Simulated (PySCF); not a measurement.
## Run report: P2, geometry relaxation

P2 (diphosphorus), SMILES P#P, computed with PBE0/def2-TZVP, RKS, dispersion D4 (PySCF 2.14.0).

Figures and captions count atoms from 1; the log counts them from 0 in places.

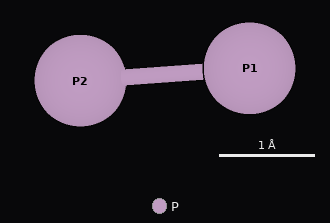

Fig. 1: The structure as given in the input (ball-and-stick view, seen at a tilt; atoms are numbered from 1 in the order of the input). Bond lengths as drawn: P–P 1.89 Å.

Input file (run.py)
```python
# diphosphorus
from pyscf import gto, dft
from pyscf.geomopt.geometric_solver import kernel as optimise

mol = gto.Mole()
mol.atom = 'geometry.xyz'
mol.verbose = 3
mol.max_memory = 1860
mol.basis = 'def2-tzvp'
mol.build()

ks = dft.RKS(mol, xc='pbe0')
ks = ks.density_fit(auxbasis='def2-universal-jkfit')
ks.max_cycle = 100
ks.grids.level = 4
ks.conv_tol = 1e-09
ks.disp = 'd4'
converged, mol_eq = optimise(ks, maxsteps=100)
print('converged:', converged)
print(mol_eq.tostring())

ks.reset(mol_eq)
mol = mol_eq
ks.kernel()
etot = ks.e_tot
print('E = %.10f Eh' % etot)
```

File geometry.xyz
```
2

P      0.000000     0.000000     0.000000
P      0.000000     0.000000     1.893400
```

Launched with:
```bash
OMP_NUM_THREADS=1 python run.py
```

Log
```
#|     Arguments passed to driver run_optimizer():      |#
customengine              <pyscf.geomopt.geometric_solver.PySCFEngine object>
maxiter                   100
----------------------------------------------------------
Custom engine selected.
Bonds will be generated from interatomic distances less than 1.20 times sum of covalent radii
6 internal coordinates being used (instead of 6 Cartesians)
Internal coordinate system (atoms numbered from 1):
Distance 1-2
Translation-X 1-2
Translation-Y 1-2
Translation-Z 1-2
Rotation-A 1-2
Rotation-B 1-2
Rotation-C 1-2
<class 'geometric.internal.Distance'> : 1
<class 'geometric.internal.TranslationX'> : 1
<class 'geometric.internal.TranslationY'> : 1
<class 'geometric.internal.TranslationZ'> : 1
<class 'geometric.internal.RotationA'> : 1
<class 'geometric.internal.RotationB'> : 1
<class 'geometric.internal.RotationC'> : 1
> ===== Optimization Info: ====
> Job type: Energy minimization
> Maximum number of optimization cycles: 100
> Initial / maximum trust radius (Angstrom): 0.100 / 0.300
> Convergence Criteria:
> Will converge when all 5 criteria are reached:
>  |Delta-E| < 1.00e-06
>  RMS-Grad  < 3.00e-04
>  Max-Grad  < 4.50e-04
>  RMS-Disp  < 1.20e-03
>  Max-Disp  < 1.80e-03
> === End Optimization Info ===

Geometry optimization cycle 1
Cartesian coordinates (Angstrom)
 Atom        New coordinates             dX        dY        dZ
   P   0.000000   0.000000   0.000000    0.000000  0.000000  0.000000
   P   0.000000   0.000000   1.893400    0.000000  0.000000  0.000000

WARN: Mole.unit (angstrom) is changed to Bohr

converged SCF energy = -682.449001420226
--------------- DFRKS_Scanner gradients ---------------
         x                y                z
0 P    -0.0000000000    -0.0000000000    -0.0086600808
1 P    -0.0000000000    -0.0000000000     0.0086600808
----------------------------------------------
cycle 1: E = -682.44900142  dE = -682.449  norm(grad) = 0.0122472
Step    0 : Gradient = 8.660e-03/8.660e-03 (rms/max) Energy = -682.4490014202
Hessian Eigenvalues: 5.00000e-02 5.00000e-02 5.00000e-02 ... 5.00000e-02 5.00000e-02 5.03630e-01

Geometry optimization cycle 2
Cartesian coordinates (Angstrom)
 Atom        New coordinates             dX        dY        dZ
   P   0.000000   0.000000   0.004550    0.000000  0.000000  0.004550
   P   0.000000   0.000000   1.888850    0.000000  0.000000 -0.004550
converged SCF energy = -682.449092520766
--------------- DFRKS_Scanner gradients ---------------
         x                y                z
0 P     0.0000000000     0.0000000000    -0.0018896748
1 P    -0.0000000000    -0.0000000000     0.0018896748
----------------------------------------------
cycle 2: E = -682.449092521  dE = -9.11005e-05  norm(grad) = 0.0026724
Step    1 : Displace = 4.550e-03/4.550e-03 (rms/max) Trust = 1.000e-01 (=) Grad = 1.890e-03/1.890e-03 (rms/max) E (change) = -682.4490925208 (-9.110e-05) Quality = 1.224
Hessian Eigenvalues: 5.00000e-02 5.00000e-02 5.00000e-02 ... 5.00000e-02 5.00000e-02 3.93736e-01

Geometry optimization cycle 3
Cartesian coordinates (Angstrom)
 Atom        New coordinates             dX        dY        dZ
   P   0.000000   0.000000   0.005820   -0.000000 -0.000000  0.001270
   P   0.000000   0.000000   1.887580    0.000000  0.000000 -0.001270
converged SCF energy = -682.449096943529
--------------- DFRKS_Scanner gradients ---------------
         x                y                z
0 P     0.0000000000    -0.0000000000     0.0000483869
1 P    -0.0000000000     0.0000000000    -0.0000483869
----------------------------------------------
cycle 3: E = -682.449096944  dE = -4.42276e-06  norm(grad) = 6.84294e-05
Step    2 : Displace = 1.270e-03/1.270e-03 (rms/max) Trust = 1.414e-01 (+) Grad = 4.839e-05/4.839e-05 (rms/max) E (change) = -682.4490969435 (-4.423e-06) Quality = 0.975
Hessian Eigenvalues: 5.00000e-02 5.00000e-02 5.00000e-02 ... 5.00000e-02 5.00000e-02 4.03817e-01

Geometry optimization cycle 4
Cartesian coordinates (Angstrom)
 Atom        New coordinates             dX        dY        dZ
   P  -0.000000   0.000000   0.005788   -0.000000  0.000000 -0.000032
   P   0.000000   0.000000   1.887612    0.000000 -0.000000  0.000032
converged SCF energy = -682.449096946663
--------------- DFRKS_Scanner gradients ---------------
         x                y                z
0 P    -0.0000000000     0.0000000000     0.0000015308
1 P     0.0000000000     0.0000000000    -0.0000015308
----------------------------------------------
cycle 4: E = -682.449096947  dE = -3.13401e-09  norm(grad) = 2.16486e-06
```

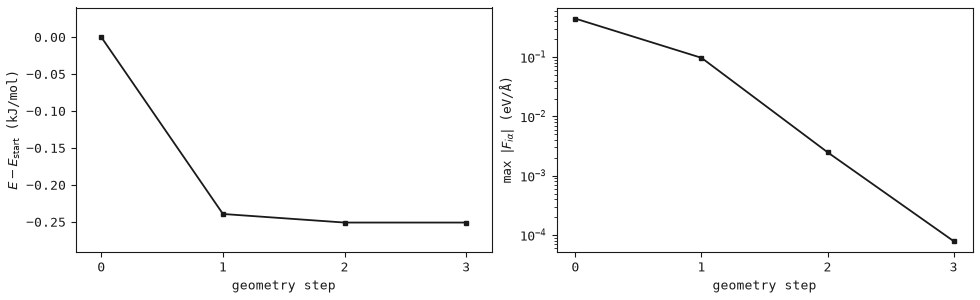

Fig. 2: Progress of the relaxation, step by step (steps are counted from 0). The energy falls by 0.25 kJ/mol in 3 geometry steps. The largest force component goes from 0.45 to under 0.0001 eV/Å. The largest moves after the best rigid fit, 0.006 Å, are those of P1 and P2. Distances before and after: P1–P2 1.893 → 1.882 Å. (Atoms are counted from 1 in the order of the input.)

```
Step    3 : Displace = 3.170e-05/3.170e-05 (rms/max) Trust = 2.000e-01 (+) Grad = 1.531e-06/1.531e-06 (rms/max) E (change) = -682.4490969467 (-3.134e-09) Quality = 1.081
Hessian Eigenvalues: 5.00000e-02 5.00000e-02 5.00000e-02 ... 5.00000e-02 5.00000e-02 4.03817e-01
Converged! =D

converged: True
P          -0.00000000        0.00000000        0.00578783
P           0.00000000        0.00000000        1.88761217
converged SCF energy = -682.449096946669
E = -682.4490969467 Eh
```

Trajectory as extended XYZ (Å, eV, eV/Å), 4 frames, from step=0 to step=3
```
2
Properties=species:S:1:pos:R:3:forces:R:3 step=0 energy=-18570.38337
P     0.0000    0.0000    0.0000    0.0000   0.0000   0.4453
P     0.0000    0.0000    1.8934    0.0000   0.0000  -0.4453
2
Properties=species:S:1:pos:R:3:forces:R:3 step=1 energy=-18570.38585
P     0.0000    0.0000    0.0046    0.0000   0.0000   0.0972
P     0.0000    0.0000    1.8888    0.0000   0.0000  -0.0972
2
Properties=species:S:1:pos:R:3:forces:R:3 step=2 energy=-18570.38597
P     0.0000    0.0000    0.0058    0.0000   0.0000  -0.0025
P     0.0000    0.0000    1.8876    0.0000   0.0000   0.0025
2
Properties=species:S:1:pos:R:3:forces:R:3 step=3 energy=-18570.38597
P     0.0000    0.0000    0.0058    0.0000   0.0000  -0.0001
P     0.0000    0.0000    1.8876    0.0000   0.0000   0.0001
```

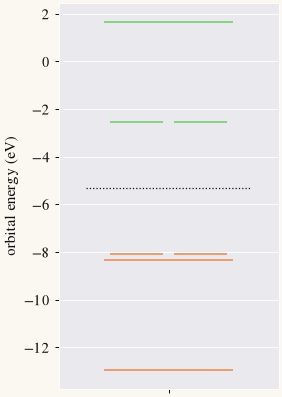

Fig. 3: Orbital energies near the frontier; the dotted line parts filled from empty levels, and levels within 0.02 eV of each other stand side by side. Highest filled −8.10 eV, lowest empty −2.54 eV, 5.56 eV apart.

Results in brief

- outcome: converged
- total energy: −682.449097 hartree
- dispersion energy: −0.001452 hartree
- basis functions: 74
- HOMO: −8.10 eV
- LUMO: −2.54 eV
- dipole moment: 0.00 D
- hardware: 1 thread of Arm Neoverse N1, 24 GiB of memory available, shared host
- wall time: 20 s
- peak memory: 0.67 GiB
